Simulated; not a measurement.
# C2H7BOSi: molecular dynamics

Aim: follow the molecule's vibrations and see whether its bonds hold. The start is relaxed first. Runs: 400 steps of 0.5 fs at constant energy, with velocities drawn for 300 K; 400 steps of 0.5 fs at constant energy (fourth-order Milne integrator), with velocities drawn for 200 K. SMILES of the start: CB1O[SiH]1C.

Program: an electronic-structure code. Level of theory: RKS B3LYP-D4/STO-3G. These are calculated values, not measurements.

**1. The starting structure**

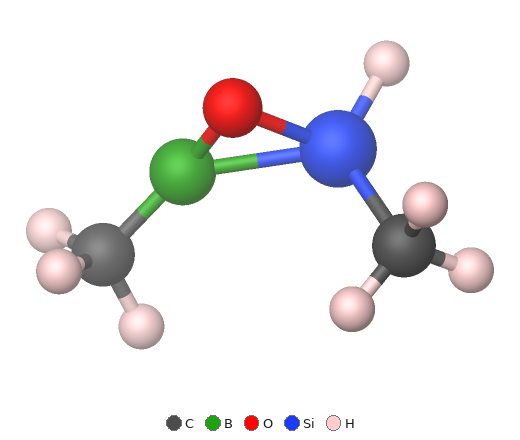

The starting structure, seen from a chosen angle (carbon dark grey, boron green, oxygen red, silicon blue, hydrogen pink).

As a file:

```xyz
12

C    -2.0173    0.4415    0.8460
B    -0.5085    0.3866    1.0838
O     0.6286   -0.4339    1.4039
Si    1.2993    0.4294    0.0902
C     1.3543   -0.7511   -1.3787
H    -2.4947    1.2967    1.4773
H    -2.2272    0.7338   -0.2273
H    -2.5013   -0.4690    1.0726
H     2.3988    1.2229    0.5528
H     0.3424   -1.1028   -1.6146
H     1.7924   -0.2085   -2.2009
H     2.0102   -1.6008   -1.0712
```

**2. Preparing the start**

Contents of input.yaml:

```yaml
crystal:
  periodic: [false, false, false]
  atoms:
    - { symbol: C, position_ang: [-2.0173, 0.4415, 0.846] }
    - { symbol: B, position_ang: [-0.5085, 0.3866, 1.0838] }
    - { symbol: O, position_ang: [0.6286, -0.4339, 1.4039] }
    - { symbol: Si, position_ang: [1.2993, 0.4294, 0.0902] }
    - { symbol: C, position_ang: [1.3543, -0.7511, -1.3787] }
    - { symbol: H, position_ang: [-2.4947, 1.2967, 1.4773] }
    - { symbol: H, position_ang: [-2.2272, 0.7338, -0.2273] }
    - { symbol: H, position_ang: [-2.5013, -0.469, 1.0726] }
    - { symbol: H, position_ang: [2.3988, 1.2229, 0.5528] }
    - { symbol: H, position_ang: [0.3424, -1.1028, -1.6146] }
    - { symbol: H, position_ang: [1.7924, -0.2085, -2.2009] }
    - { symbol: H, position_ang: [2.0102, -1.6008, -1.0712] }
basis:
  gaussian: { orbitals: STO-3G }
hamiltonian:
  xc: b3lyp
  dispersion: d4
relax:
  f_tol: 0.02
  max_steps: 40
scf:
  lower_state_search: "off"
```

Run with:

```console
$ dft run input.yaml --threads 1 --pin off --max-ram 2048MiB --backend cpu --events-out ev --progress --plain --runs-dir out
```

Log, cut to the lines that bear on the results:

```text
Warning: RAYON_NUM_THREADS=1 ignored (pool sized by the plan → 1); use --threads N
[...]
Functional definition: B3LYP
[...]
516 factors; integrals over basis functions are off by at most 2.0e-5 eV
[...]
mean field -12635.19914279 eV, -464.3350040520 hartree, gradient 1.6e-6 eV, S^2 0.000000; 0 other end points of the search recorded, 0 dependent functions left out
[...]
reference -12635.19934796 eV, -464.3350115920 hartree; 23, 23 occupied and 13, 13 virtual orbitals, 516 factors
relax step   1: F+E_penalty+E_count = -12635.56308541 eV  Δ(F+E_penalty+E_count) = +0.000e0 eV  max|allowed force component| = 7.220e0 eV/Å  Δτ_max = 0.0000 Å  (14 SCF iters, accepted)
[...]
relax step   4: F+E_penalty+E_count = -12637.15643592 eV  Δ(F+E_penalty+E_count) = -6.140e-2 eV  max|allowed force component| = 5.273e-1 eV/Å  Δτ_max = 0.1755 Å  (17 SCF iters, accepted)
[...]
relax step   7: F+E_penalty+E_count = -12637.18065841 eV  Δ(F+E_penalty+E_count) = -4.105e-3 eV  max|allowed force component| = 2.858e-2 eV/Å  Δτ_max = 0.0471 Å  (18 SCF iters, accepted)
[...]
relax step  10: F+E_penalty+E_count = -12637.18164460 eV  Δ(F+E_penalty+E_count) = -3.080e-4 eV  max|allowed force component| = 7.443e-2 eV/Å  Δτ_max = 0.0643 Å  (17 SCF iters, accepted)
[...]
relax step  12: F+E_penalty+E_count = -12637.18199685 eV  Δ(F+E_penalty+E_count) = -1.167e-5 eV  max|allowed force component| = 5.261e-2 eV/Å  Δτ_max = 0.0227 Å  (19 SCF iters, accepted)
[...]
relax step  13: F+E_penalty+E_count = -12637.18235880 eV  Δ(F+E_penalty+E_count) = -3.620e-4 eV  max|allowed force component| = 1.481e-2 eV/Å  Δτ_max = 0.0238 Å  (18 SCF iters, accepted)
Total energy: -12637.18256925 eV, -464.4078936299 hartree
Atom 0 at    -2.152074     0.588647     1.013029 Å, force    -0.003774     0.011306    -0.000072 eV/Å
Atom 1 at    -0.650209     0.235767     0.729412 Å, force    -0.012127    -0.009493     0.001015 eV/Å
Atom 2 at     0.223543    -0.689401     1.172459 Å, force     0.003697     0.005625     0.003125 eV/Å
Atom 3 at     1.051928     0.366158    -0.050907 Å, force     0.012886    -0.014810    -0.003972 eV/Å
Atom 4 at     1.660113    -0.729599    -1.451225 Å, force    -0.007236     0.006407    -0.003545 eV/Å
Atom 5 at    -2.242388     1.597785     1.446295 Å, force    -0.003713    -0.006592    -0.003635 eV/Å
Atom 6 at    -2.743390     0.588609     0.083613 Å, force     0.006455    -0.002144     0.008013 eV/Å
Atom 7 at    -2.620405    -0.120702     1.712515 Å, force     0.000306     0.004597    -0.003016 eV/Å
Atom 8 at     2.177400     0.977542     0.628795 Å, force     0.002454     0.004963     0.004830 eV/Å
Atom 9 at     0.838196    -1.301490    -1.899672 Å, force     0.002546    -0.002188    -0.004597 eV/Å
Atom 10 at     2.115668    -0.124099    -2.246034 Å, force     0.000190    -0.000915     0.000001 eV/Å
Atom 11 at     2.418620    -1.444418    -1.104380 Å, force    -0.001682     0.003246     0.001853 eV/Å
Dipole moment:     0.045855     0.150976    -0.180929 e Å
Checks for a lower state left out: stability, starts, cluster_reference, orbital_swaps, neighbouring_geometries, increment
```

Run time: 19 s. Hardware: 1 thread of Intel Xeon Platinum 8488C (Sapphire Rapids), shared host; peak memory 0.17 GiB.

The steps of the relaxation:

| step | energy from step 1 (eV) | largest force component (eV/Å) |
| --- | --- | --- |
| 1 | 0.0000 | 7.2204 |
| 2 | -1.3301 | 2.1068 |
| 3 | -1.5320 | 0.6327 |
| 4 | -1.5934 | 0.5273 |
| 5 | -1.6135 | 0.1937 |
| 6x | -1.5937 | 0.4008 |
| 7 | -1.6176 | 0.0286 |
| 8 | -1.6179 | 0.0123 |
| 9 | -1.6183 | 0.0224 |
| 10 | -1.6186 | 0.0744 |
| 11 | -1.6189 | 0.0303 |
| 12 | -1.6189 | 0.0526 |
| 13 | -1.6193 | 0.0148 |

Step 1 is the start. 1 step was tried and not accepted (marked x).

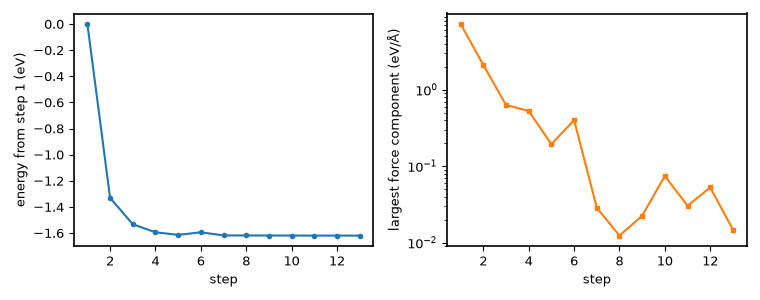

How energy and force went from step to step.

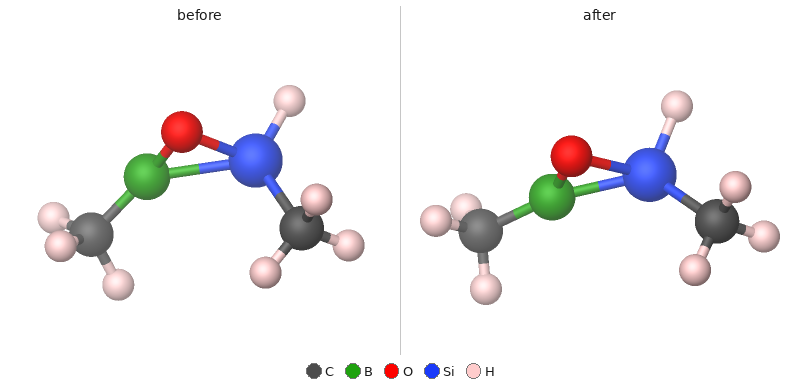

Before and after, at one scale.

After: Bond lengths: C1–B2 1.569 Å, B2–O3 1.347 Å, B2–Si4 1.877 Å, O3–Si4 1.816 Å, Si4–C5 1.879 Å, C1–H6 1.102 Å, C1–H7 1.102 Å, C1–H8 1.101 Å, Si4–H9 1.450 Å, C5–H10 1.097 Å, C5–H11 1.098 Å, C5–H12 1.098 Å. Angles (14 of 22 angles, heavy atoms first): C1–B2–O3 135.7°, C1–B2–Si4 158.1°, O3–B2–Si4 66.2°, B2–O3–Si4 71.0°, B2–Si4–O3 42.8°, B2–Si4–C5 124.2°, O3–Si4–C5 108.1°, B2–C1–H6 110.8°, B2–C1–H7 111.2°, B2–C1–H8 112.2°, B2–Si4–H9 122.6°, O3–Si4–H9 106.5°, C5–Si4–H9 110.1°, Si4–C5–H10 111.5°.

**3. Run 1**

400 steps of 0.5 fs at constant energy, with velocities drawn for 300 K, from the relaxed start. H is given a mass of 2.014 u.

Contents of input.yaml:

```yaml
crystal:
  periodic: [false, false, false]
  atoms:
    - { symbol: C, position_ang: [-2.152074, 0.588647, 1.013029] }
    - { symbol: B, position_ang: [-0.650209, 0.235767, 0.729412] }
    - { symbol: O, position_ang: [0.223543, -0.689401, 1.172459] }
    - { symbol: Si, position_ang: [1.051928, 0.366158, -0.050907] }
    - { symbol: C, position_ang: [1.660113, -0.729599, -1.451225] }
    - { symbol: H, position_ang: [-2.242388, 1.597785, 1.446295] }
    - { symbol: H, position_ang: [-2.74339, 0.588609, 0.083613] }
    - { symbol: H, position_ang: [-2.620405, -0.120702, 1.712515] }
    - { symbol: H, position_ang: [2.1774, 0.977542, 0.628795] }
    - { symbol: H, position_ang: [0.838196, -1.30149, -1.899672] }
    - { symbol: H, position_ang: [2.115668, -0.124099, -2.246034] }
    - { symbol: H, position_ang: [2.41862, -1.444418, -1.10438] }
basis:
  gaussian: { orbitals: STO-3G }
hamiltonian:
  xc: b3lyp
  dispersion: d4
md:
  timestep: 0.5
  n_steps: 400
  ensemble: nve
  temperature: 300.0
  initial_velocities: maxwell_boltzmann
  seed: 991832
  masses: [{ species: H, mass: 2.014 }]
scf:
  lower_state_search: "off"
```

Run with:

```console
$ dft run input.yaml --threads 1 --pin off --max-ram 2048MiB --backend cpu --events-out ev --progress --plain --runs-dir out
```

Log, cut to the lines that bear on the results:

```text
Warning: RAYON_NUM_THREADS=1 ignored (pool sized by the plan → 1); use --threads N
[...]
[... 1 set-up line as earlier in the session ...]
[...]
513 factors; integrals over basis functions are off by at most 1.7e-5 eV
[...]
mean field -12636.82502785 eV, -464.3947542258 hartree, gradient 9.2e-6 eV, S^2 0.000000; 0 other end points of the search recorded, 0 dependent functions left out
[...]
reference -12636.82523777 eV, -464.3947619404 hartree; 23, 23 occupied and 13, 13 virtual orbitals, 513 factors
md step     0: t =     0.00 fs  T =   300.0 K  F+E_penalty+E_count = -12637.18236327 eV  E_kin = 0.387780 eV  conserved = -12636.79458327 eV  (13 SCF iters)
[...]
md step    17: t =     8.50 fs  T =    95.5 K  F+E_penalty+E_count = -12636.91661179 eV  E_kin = 0.123427 eV  conserved = -12636.79318529 eV  (13 SCF iters, 3 dispersion substeps)
[...]
md step    34: t =    17.00 fs  T =   147.4 K  F+E_penalty+E_count = -12636.98368539 eV  E_kin = 0.190476 eV  conserved = -12636.79320987 eV  (12 SCF iters, 3 dispersion substeps)
[...]
md step    51: t =    25.50 fs  T =   203.9 K  F+E_penalty+E_count = -12637.05769258 eV  E_kin = 0.263586 eV  conserved = -12636.79410674 eV  (20 SCF iters, 3 dispersion substeps)
[...]
md step    68: t =    34.00 fs  T =    83.1 K  F+E_penalty+E_count = -12636.90082530 eV  E_kin = 0.107463 eV  conserved = -12636.79336185 eV  (13 SCF iters, 3 dispersion substeps)
md step    69: t =    34.50 fs  T =    63.4 K  F+E_penalty+E_count = -12636.87501188 eV  E_kin = 0.081936 eV  conserved = -12636.79307575 eV  (13 SCF iters, 3 dispersion substeps)
```

**4. The output, continued: dynamics from the start**

Output, continued, cut to the lines that bear on the results:

```text
md step    70: t =    35.00 fs  T =    49.5 K  F+E_penalty+E_count = -12636.85688221 eV  E_kin = 0.064044 eV  conserved = -12636.79283798 eV  (13 SCF iters, 3 dispersion substeps)
[...]
md step    93: t =    46.50 fs  T =   132.9 K  F+E_penalty+E_count = -12636.96533951 eV  E_kin = 0.171765 eV  conserved = -12636.79357427 eV  (14 SCF iters, 3 dispersion substeps)
[...]
md step   116: t =    58.00 fs  T =   188.2 K  F+E_penalty+E_count = -12637.03737700 eV  E_kin = 0.243227 eV  conserved = -12636.79414987 eV  (20 SCF iters, 3 dispersion substeps)
[...]
md step   139: t =    69.50 fs  T =   194.2 K  F+E_penalty+E_count = -12637.04480281 eV  E_kin = 0.251021 eV  conserved = -12636.79378208 eV  (20 SCF iters, 3 dispersion substeps)
[...]
md step   160: t =    80.00 fs  T =   128.2 K  F+E_penalty+E_count = -12636.95917594 eV  E_kin = 0.165694 eV  conserved = -12636.79348182 eV  (20 SCF iters, 3 dispersion substeps)
md step   161: t =    80.50 fs  T =   120.9 K  F+E_penalty+E_count = -12636.94941469 eV  E_kin = 0.156306 eV  conserved = -12636.79310862 eV  (20 SCF iters, 3 dispersion substeps)
```

**5. The log goes on: dynamics from the start**

Output, continued, cut to the lines that bear on the results:

```text
md step   162: t =    81.00 fs  T =   120.2 K  F+E_penalty+E_count = -12636.94823053 eV  E_kin = 0.155351 eV  conserved = -12636.79287978 eV  (14 SCF iters, 3 dispersion substeps)
[...]
md step   180: t =    90.00 fs  T =   146.0 K  F+E_penalty+E_count = -12636.98234657 eV  E_kin = 0.188664 eV  conserved = -12636.79368218 eV  (13 SCF iters, 3 dispersion substeps)
[...]
md step   198: t =    99.00 fs  T =   169.3 K  F+E_penalty+E_count = -12637.01258907 eV  E_kin = 0.218821 eV  conserved = -12636.79376852 eV  (19 SCF iters, 3 dispersion substeps)
[...]
md step   216: t =   108.00 fs  T =   103.8 K  F+E_penalty+E_count = -12636.92705870 eV  E_kin = 0.134111 eV  conserved = -12636.79294733 eV  (13 SCF iters, 3 dispersion substeps)
[...]
Atom 4 at     1.719142    -0.812367    -1.357151 Å, force     1.161402    -1.073131    -0.297172 eV/Å
Atom 5 at    -2.156306     0.989628     2.084230 Å, force    -0.175194     0.191697     0.711557 eV/Å
Atom 6 at    -2.604411     1.327035     0.405861 Å, force     0.447330    -0.422461     0.381968 eV/Å
Atom 7 at    -2.811184    -0.309903     1.061223 Å, force     0.292250     0.062646     0.152814 eV/Å
Atom 8 at     2.100401     1.081827     0.501123 Å, force     0.185885     0.152728     0.245789 eV/Å
Atom 9 at     0.907433    -1.319328    -1.921380 Å, force     0.537231     0.176676     0.062422 eV/Å
Atom 10 at     2.375394    -0.243333    -2.078127 Å, force    -0.610820    -0.809733     0.565291 eV/Å
Atom 11 at     2.360254    -1.637782    -0.849481 Å, force    -1.135619     1.617480    -0.899689 eV/Å
Dipole moment:     0.025313     0.138037    -0.171920 e Å
Checks for a lower state left out: stability, starts, cluster_reference, orbital_swaps, neighbouring_geometries, increment
```

Wall time 7.7 min (1 thread of Intel Xeon Platinum 8488C (Sapphire Rapids), shared host); peak memory 0.12 GiB.

**6. The trajectory**

One step in 16; energies are changes from step 0:

| time (fs) | T (K) | potential energy change (meV/atom) | total energy change (meV/atom) |
| --- | --- | --- | --- |
| 0.0 | 300 | 0.0 | 0.00 |
| 8.0 | 104 | 21.2 | 0.10 |
| 16.0 | 143 | 17.1 | 0.13 |
| 24.0 | 140 | 17.3 | 0.11 |
| 32.0 | 156 | 15.5 | 0.05 |
| 40.0 | 213 | 9.4 | 0.04 |
| 48.0 | 77 | 24.2 | 0.14 |
| 56.0 | 147 | 16.6 | 0.10 |
| 64.0 | 155 | 15.7 | 0.06 |
| 72.0 | 212 | 9.5 | 0.03 |
| 80.0 | 128 | 18.6 | 0.09 |
| 88.0 | 101 | 21.6 | 0.15 |
| 96.0 | 144 | 16.9 | 0.08 |
| 104.0 | 148 | 16.4 | 0.06 |
| 112.0 | 201 | 10.7 | 0.06 |
| 120.0 | 117 | 19.8 | 0.11 |
| 128.0 | 144 | 16.9 | 0.07 |
| 136.0 | 185 | 12.4 | 0.02 |
| 144.0 | 159 | 15.3 | 0.08 |
| 152.0 | 101 | 21.6 | 0.16 |
| 160.0 | 95 | 22.3 | 0.14 |
| 168.0 | 173 | 13.7 | 0.02 |
| 176.0 | 210 | 9.7 | 0.00 |
| 184.0 | 163 | 14.9 | 0.07 |
| 192.0 | 106 | 21.0 | 0.11 |
| 200.0 | 123 | 19.2 | 0.10 |

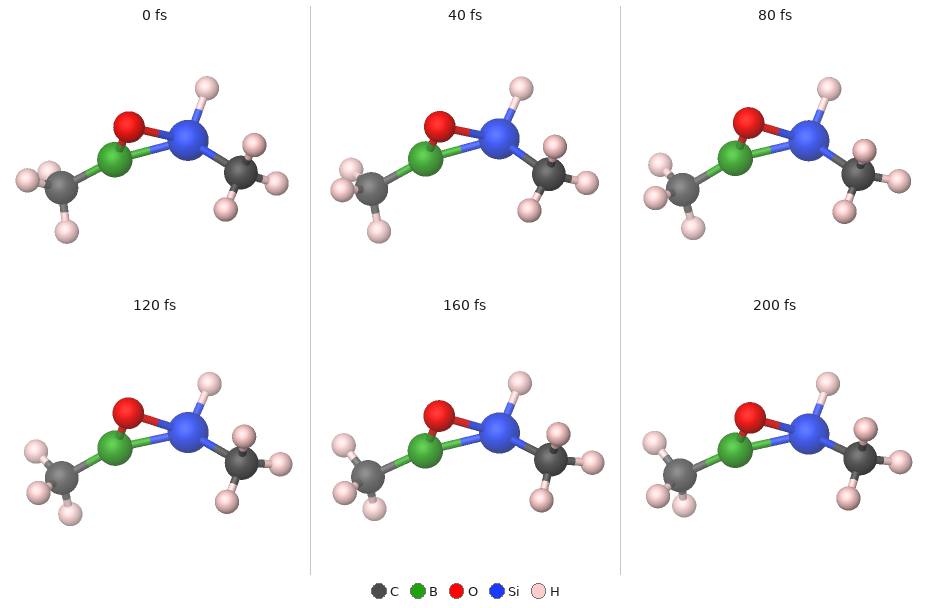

Six frames of the run, seen from a chosen angle. Sticks join atoms within a bonding distance in each frame.

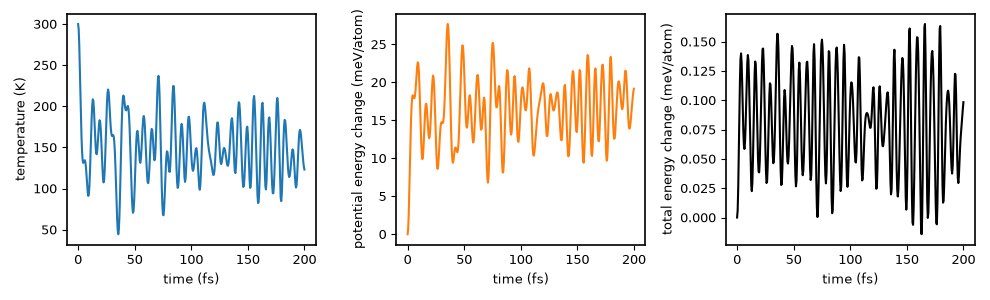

Time series of the run, each on its own scale.

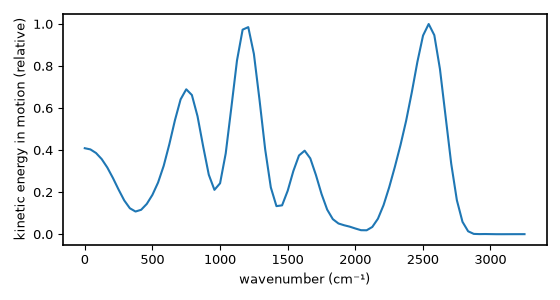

Power spectrum of the mass-weighted velocities; a run of 200 fs resolves no finer than about 330 cm⁻¹.

Maxima of the velocity power spectrum (cm⁻¹, relative height; resolution about 330 cm⁻¹): 750 (69), 1210 (99), 1630 (40), 2540 (100).

[end of part 1 of 2]
